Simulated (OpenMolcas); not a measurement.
Run report: C₇H₈OSi, energy and gradient calculation (part 3 of 3)

C₇H₈OSi; B3LYP/6-31G*, RKS (OpenMolcas 26.06). The geometry comes from this level: GFN2-xTB.

Geometry of the input (Å):
```
C  -0.7125  -1.7877  0.0000
C  -1.4632  -0.6930  0.0000
C  -0.9741  0.7465  -0.0000
C  -0.1829  0.9935  1.2625
C  1.0436  0.5131  1.4314
Si 1.6361  -0.5533  -0.0000
C  1.0436  0.5131  -1.4314
C  -0.1829  0.9935  -1.2625
O  0.6325  -1.8693  -0.0000
H  -1.1740  -2.7696  0.0000
H  -2.5336  -0.8300  -0.0000
H  -1.8528  1.3975  -0.0000
H  -0.6883  1.5694  2.0289
H  1.5816  0.7002  2.3484
H  2.9336  -1.1934  -0.0000
H  1.5816  0.7002  -2.3484
H  -0.6883  1.5694  -2.0289
```

### The program's output, continued
```
   37   -0.0266    0.0000         17 C2     1s     (-0.288),    48 C4     2py    (-0.246),    49 C4     2py    (-0.284),    63 C5     2py    ( 0.247),
                                  77 SI6    2px    ( 0.218),    80 SI6    2py    ( 0.435),    95 C7     2py    ( 0.247),   108 C8     2py    (-0.246),
                                 109 C8     2py    (-0.284),   119 O9     1s     ( 0.265),

   38    0.0214    0.0000          8 C1     2pz    (-0.295),     9 C1     2pz    (-0.370),    23 C2     2pz    ( 0.254),    45 C4     1s     (-0.190),
                                  48 C4     2py    (-0.188),    49 C4     2py    (-0.270),    51 C4     2pz    ( 0.233),    62 C5     2py    ( 0.199),
                                  63 C5     2py    ( 0.265),    94 C7     2py    (-0.199),    95 C7     2py    (-0.265),   105 C8     1s     ( 0.190),
                                 108 C8     2py    ( 0.188),   109 C8     2py    ( 0.270),   111 C8     2pz    ( 0.233),   124 O9     2pz    ( 0.190),
                                 125 O9     2pz    ( 0.200),

   39    0.0418    0.0000          9 C1     2pz    (-0.425),    23 C2     2pz    ( 0.425),    59 C5     1s     (-0.381),    83 SI6    2pz    ( 0.746),
                                  91 C7     1s     ( 0.381),

   40    0.0582    0.0000         17 C2     1s     (-0.476),    31 C3     1s     (-0.430),    45 C4     1s     (-0.573),    74 SI6    1s     (-0.599),
                                  80 SI6    2py    (-0.461),   105 C8     1s     (-0.573),   134 H11    1s     ( 0.420),   136 H12    1s     ( 0.814),
                                 138 H13    1s     ( 0.546),   140 H14    1s     ( 0.451),   144 H16    1s     ( 0.451),   146 H17    1s     ( 0.546),

   41    0.0935    0.0000         59 C5     1s     (-0.806),    83 SI6    2pz    ( 1.145),    91 C7     1s     ( 0.806),

   42    0.0936    0.0000         45 C4     1s     (-0.405),    59 C5     1s     (-0.615),    74 SI6    1s     ( 0.723),    77 SI6    2px    ( 0.523),
                                  80 SI6    2py    ( 0.805),    91 C7     1s     (-0.615),   105 C8     1s     (-0.405),   136 H12    1s     ( 0.647),
                                 142 H15    1s     (-0.405),

   43    0.1243    0.0000         19 C2     2px    ( 0.609),    31 C3     1s     (-0.789),    74 SI6    1s     ( 0.754),   132 H10    1s     ( 0.670),
                                 134 H11    1s     ( 1.149),

   44    0.1362    0.0000         45 C4     1s     ( 0.771),    59 C5     1s     ( 0.706),    91 C7     1s     (-0.706),   105 C8     1s     (-0.771),
                                 138 H13    1s     (-1.025),   140 H14    1s     (-0.997),   144 H16    1s     ( 0.997),   146 H17    1s     ( 1.025),

   45    0.1419    0.0000          3 C1     1s     (-0.705),     7 C1     2py    ( 0.682),    59 C5     1s     ( 0.938),    74 SI6    1s     (-1.345),
                                  77 SI6    2px    ( 0.816),    91 C7     1s     ( 0.938),   132 H10    1s     ( 1.192),

   46    0.1552    0.0000         31 C3     1s     (-0.906),    65 C5     2pz    ( 0.570),    74 SI6    1s     (-0.659),    77 SI6    2px    (-0.980),
                                  80 SI6    2py    ( 0.731),    97 C7     2pz    (-0.570),   132 H10    1s     (-0.799),   136 H12    1s     ( 0.800),
                                 140 H14    1s     (-0.964),   142 H15    1s     ( 0.694),   144 H16    1s     (-0.964),

   47    0.1600    0.0000          3 C1     1s     (-1.003),    31 C3     1s     ( 1.558),    77 SI6    2px    (-1.356),   142 H15    1s     ( 0.853),

   48    0.1932    0.0000         31 C3     1s     ( 2.525),

   49    0.1958    0.0000          3 C1     1s     ( 1.118),    17 C2     1s     (-1.645),    74 SI6    1s     (-0.876),   132 H10    1s     (-1.108),
                                 134 H11    1s     ( 1.437),

   50    0.2034    0.0000         45 C4     1s     (-1.289),    59 C5     1s     ( 0.678),    65 C5     2pz    ( 0.708),    91 C7     1s     (-0.678),
                                  97 C7     2pz    ( 0.708),   105 C8     1s     ( 1.289),   138 H13    1s     ( 1.151),   140 H14    1s     (-1.154),
                                 144 H16    1s     ( 1.154),   146 H17    1s     (-1.151),

   51    0.2212    0.0000          3 C1     1s     (-0.736),    33 C3     2px    ( 0.956),    35 C3     2py    (-1.114),    74 SI6    1s     (-0.939),
                                  80 SI6    2py    (-0.890),   134 H11    1s     (-0.817),   136 H12    1s     ( 1.454),   138 H13    1s     (-0.756),
                                 146 H17    1s     (-0.756),

   52    0.2438    0.0000         17 C2     1s     (-0.873),    31 C3     1s     (-1.189),    33 C3     2px    (-1.246),    45 C4     1s     ( 1.059),
                                  51 C4     2pz    (-0.682),    59 C5     1s     (-0.831),    76 SI6    2px    ( 0.629),    77 SI6    2px    (-0.796),
                                  91 C7     1s     (-0.831),   105 C8     1s     ( 1.059),   111 C8     2pz    ( 0.682),

   53    0.2707    0.0000         74 SI6    1s     (-3.496),    77 SI6    2px    ( 1.788),

   54    0.2875    0.0000         37 C3     2pz    ( 1.683),    45 C4     1s     (-1.389),    51 C4     2pz    ( 0.927),   105 C8     1s     ( 1.389),
                                 111 C8     2pz    ( 0.927),

   55    0.3302    0.0000         45 C4     1s     (-1.676),    47 C4     2px    (-1.178),    59 C5     1s     ( 1.441),    61 C5     2px    (-1.163),
                                  82 SI6    2pz    (-0.983),    83 SI6    2pz    ( 1.263),    91 C7     1s     (-1.441),    93 C7     2px    ( 1.163),
                                 105 C8     1s     ( 1.676),   107 C8     2px    ( 1.178),

   56    0.3369    0.0000          5 C1     2px    (-1.306),    21 C2     2py    ( 1.190),    31 C3     1s     (-1.403),    35 C3     2py    ( 0.850),
                                  74 SI6    1s     ( 0.765),    77 SI6    2px    (-0.863),    79 SI6    2py    ( 1.110),    80 SI6    2py    (-0.976),

   57    0.3423    0.0000          3 C1     1s     (-0.963),     7 C1     2py    (-0.780),    17 C2     1s     ( 1.181),    31 C3     1s     ( 0.783),
                                  35 C3     2py    ( 1.044),    47 C4     2px    ( 0.855),    51 C4     2pz    ( 0.998),    59 C5     1s     (-1.523),
                                  73 SI6    1s     (-1.029),    77 SI6    2px    (-1.333),    91 C7     1s     (-1.523),   107 C8     2px    ( 0.855),
                                 111 C8     2pz    (-0.998),

   58    0.3634    0.0000          3 C1     1s     ( 1.857),     7 C1     2py    ( 1.116),    17 C2     1s     (-1.870),    19 C2     2px    (-1.740),
                                  31 C3     1s     ( 1.495),    35 C3     2py    (-1.007),   134 H11    1s     (-1.012),

   59    0.3927    0.0000         37 C3     2pz    ( 1.492),    47 C4     2px    ( 1.870),    59 C5     1s     (-1.959),    61 C5     2px    ( 1.402),
                                  91 C7     1s     ( 1.959),    93 C7     2px    (-1.402),   107 C8     2px    (-1.870),

   60    0.4240    0.0000          3 C1     1s     (-2.852),     5 C1     2px    ( 2.178),     7 C1     2py    (-2.401),    17 C2     1s     ( 2.696),
                                  21 C2     2py    (-2.976),

   61    0.4348    0.0000         45 C4     1s     ( 2.267),    47 C4     2px    ( 1.289),    59 C5     1s     (-1.770),    61 C5     2px    ( 1.445),
                                  91 C7     1s     (-1.770),    93 C7     2px    ( 1.445),   105 C8     1s     ( 2.267),   107 C8     2px    ( 1.289),

--

++    Molecular charges:
      ------------------

      Mulliken charges per centre and basis function type
      ---------------------------------------------------

                C1      C2      C3      C4      C5      SI6     C7      C8      O9      H10     H11     H12
      1s       3.0930  3.1586  3.2595  3.1779  3.2607  5.0399  3.2607  3.1779  3.8223  0.8673  0.8684  0.8666
      2px      0.7175  0.9919  1.0222  0.9551  1.0165  2.6892  1.0165  0.9551  1.2835  0.0000  0.0000  0.0000
      2pz      0.9898  1.1109  0.9326  0.9465  0.9933  2.6961  0.9933  0.9465  1.7492  0.0000  0.0000  0.0000
      2py      0.9988  0.8576  0.9855  0.9567  1.0149  2.6276  1.0149  0.9567  1.6476  0.0000  0.0000  0.0000
      3d2+     0.0242  0.0132  0.0064  0.0053  0.0047  0.0515  0.0047  0.0053  0.0052  0.0000  0.0000  0.0000
      3d1+     0.0149  0.0018  0.0099  0.0132  0.0085  0.0245  0.0085  0.0132  0.0043  0.0000  0.0000  0.0000
      3d0      0.0051  0.0036  0.0112  0.0063  0.0049  0.0507  0.0049  0.0063  0.0028  0.0000  0.0000  0.0000
      3d1-     0.0043  0.0066  0.0083  0.0061  0.0023  0.0810  0.0023  0.0061  0.0021  0.0000  0.0000  0.0000
      3d2-     0.0225  0.0097  0.0113  0.0079  0.0049  0.0734  0.0049  0.0079  0.0066  0.0000  0.0000  0.0000
      Total    5.8701  6.1538  6.2470  6.0749  6.3108 13.3339  6.3108  6.0749  8.5235  0.8673  0.8684  0.8666

      N-E      0.1299 -0.1538 -0.2470 -0.0749 -0.3108  0.6661 -0.3108 -0.0749 -0.5235  0.1327  0.1316  0.1334

                H13     H14     H15     H16     H17
      1s       0.8652  0.8630  1.0414  0.8630  0.8652
      2px      0.0000  0.0000  0.0000  0.0000  0.0000
      2pz      0.0000  0.0000  0.0000  0.0000  0.0000
      2py      0.0000  0.0000  0.0000  0.0000  0.0000
      3d2+     0.0000  0.0000  0.0000  0.0000  0.0000
      3d1+     0.0000  0.0000  0.0000  0.0000  0.0000
      3d0      0.0000  0.0000  0.0000  0.0000  0.0000
      3d1-     0.0000  0.0000  0.0000  0.0000  0.0000
      3d2-     0.0000  0.0000  0.0000  0.0000  0.0000
      Total    0.8652  0.8630  1.0414  0.8630  0.8652

      N-E      0.1348  0.1370 -0.0414  0.1370  0.1348

      Total electronic charge=   72.000000

      Total            charge=   -0.000000
--

++    Molecular properties:
      ---------------------

      Charge (e):
                      =   -0.0000
      Dipole Moment (debye):
      Origin of the operator (angstrom)=    0.2786   -0.2123   -0.0000
                   X= -6.9079E-01               Y=  1.1813E+00               Z=  1.3180E-10           Total=  1.3685E+00
      Quadrupole Moment (debye*angstrom):
      Origin of the operator (angstrom)=    0.2786   -0.2123   -0.0000
                  XX= -5.4489E+01              XY= -4.1635E-01              XZ= -1.1332E-10              YY= -6.0061E+01
                  YZ=  2.2399E-10              ZZ= -5.8125E+01
      In traceless form (debye*angstrom)
                  XX=  4.6040E+00              XY= -6.2453E-01              XZ= -1.6998E-10              YY= -3.7540E+00
                  YZ=  3.3598E-10              ZZ= -8.5000E-01
--

--- Stop Module: scf /rc=_RC_ALL_IS_WELL_ ---
--- Module scf spent 2 minutes 4 seconds ---

--- Start Module: alaska ---

                                              &ALASKA

                       available to each process: 2.5 GB of memory, 1 thread

                     Threshold for contributions to the gradient: 1.000E-07

                    ********************************************
                    * Symmetry Adapted Cartesian Displacements *
                    ********************************************

           Irreducible representation : a
           Basis function(s) of irrep: x, y, xy, Rz, z, xz, Ry, yz, Rx, I

 Basis Label        Type   Center Phase
   1   C1           x         1     1
   2   C1           y         1     1
   3   C1           z         1     1
   4   C2           x         2     1
   5   C2           y         2     1
   6   C2           z         2     1
   7   C3           x         3     1
   8   C3           y         3     1
   9   C3           z         3     1
  10   C4           x         4     1
  11   C4           y         4     1
  12   C4           z         4     1
  13   C5           x         5     1
  14   C5           y         5     1
  15   C5           z         5     1
  16   SI6          x         6     1
  17   SI6          y         6     1
  18   SI6          z         6     1
  19   C7           x         7     1
  20   C7           y         7     1
  21   C7           z         7     1
  22   C8           x         8     1
  23   C8           y         8     1
  24   C8           z         8     1
  25   O9           x         9     1
  26   O9           y         9     1
  27   O9           z         9     1
  28   H10          x        10     1
  29   H10          y        10     1
  30   H10          z        10     1
  31   H11          x        11     1
  32   H11          y        11     1
  33   H11          z        11     1
  34   H12          x        12     1
  35   H12          y        12     1
  36   H12          z        12     1
  37   H13          x        13     1
  38   H13          y        13     1
  39   H13          z        13     1
  40   H14          x        14     1
  41   H14          y        14     1
  42   H14          z        14     1
  43   H15          x        15     1
  44   H15          y        15     1
  45   H15          z        15     1
  46   H16          x        16     1
  47   H16          y        16     1
  48   H16          z        16     1
  49   H17          x        17     1
  50   H17          y        17     1
  51   H17          z        17     1

                     No automatic utilization of translational and rotational invariance of the energy is employed.

 DFT contribution computed for a moving grid.

 Conventional ERI gradients!

 **************************************************
 *              Molecular gradients               *
 **************************************************

  Irreducible representation: a
 ------------------------------------------------------------------------------------------
                              X                       Y                       Z
 ------------------------------------------------------------------------------------------
  C1                3.89328954103618E-03    1.41739824516627E-02   -2.17295835496825E-12
  C2                1.43639264342372E-02   -8.30989538139537E-03   -1.47731120334471E-12
  C3                4.96029979375923E-03   -2.34176981951784E-03    1.71812410099653E-14
  C4                6.69898779784894E-03   -6.60931103102058E-03   -1.41723876124988E-03
  C5               -2.17858219965166E-02    1.04038928105235E-02    1.85698463365469E-04
  SI6               1.13830434185367E-02   -3.01733067376486E-02   -2.00480982008606E-12
  C7               -2.17858220076650E-02    1.04038928154457E-02   -1.85698454263417E-04
  C8                6.69898779186440E-03   -6.60931104150464E-03    1.41723875526623E-03
  O9                3.75312644134684E-03    2.06350771108532E-02    8.76405192628293E-13
  H10               1.16014378650275E-03    2.04965933047419E-03   -8.49472723119373E-13
  H11               4.79723081424588E-03    3.14098608846014E-03   -1.18685253813255E-12
  H12               3.83399697391873E-04   -1.30846991802436E-04   -9.41959995926154E-14
  H13               1.75641166619034E-03   -1.81191358123645E-03   -5.13938409849013E-03
  H14              -1.82370290395628E-03   -8.10208718177829E-04   -6.53491055372246E-03
  H15              -1.43862090399463E-02   -1.38880500143168E-03    5.27597684378245E-13
  H16              -1.82370290173361E-03   -8.10208719564942E-04    6.53491055417721E-03
  H17               1.75641166732055E-03   -1.81191358427313E-03    5.13938410129899E-03
 ------------------------------------------------------------------------------------------

--- Stop Module: alaska /rc=_RC_ALL_IS_WELL_ ---
--- Module alaska spent 1 minute 8 seconds ---

.##################.
.# Happy landing! #.
.##################.

    Timing: Wall=206.60 User=187.34 System=18.98
```

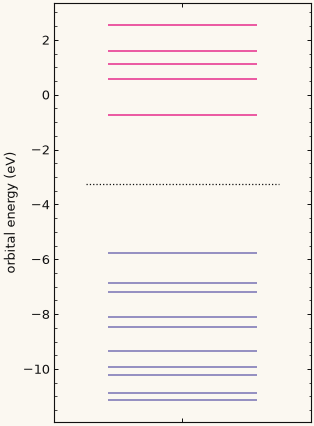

Fig. 1: Orbital energies near the frontier; the dotted line parts filled from empty levels, and levels within 0.02 eV of each other stand side by side. Highest filled −5.78 eV, lowest empty −0.72 eV, 5.06 eV apart.

### Results in brief

| quantity | value |
| --- | --- |
| outcome | converged |
| total energy | −636.228831 hartree |
| basis functions | 146 |
| largest force | 1.658 eV/Å |
| HOMO | −5.78 eV |
| LUMO | −0.72 eV |
| dipole moment | 1.37 debye |
| wall time | 3.5 min |
| peak memory | 1.3 GiB |

Hardware: one thread of Arm Neoverse V1. The host was shared with other jobs.
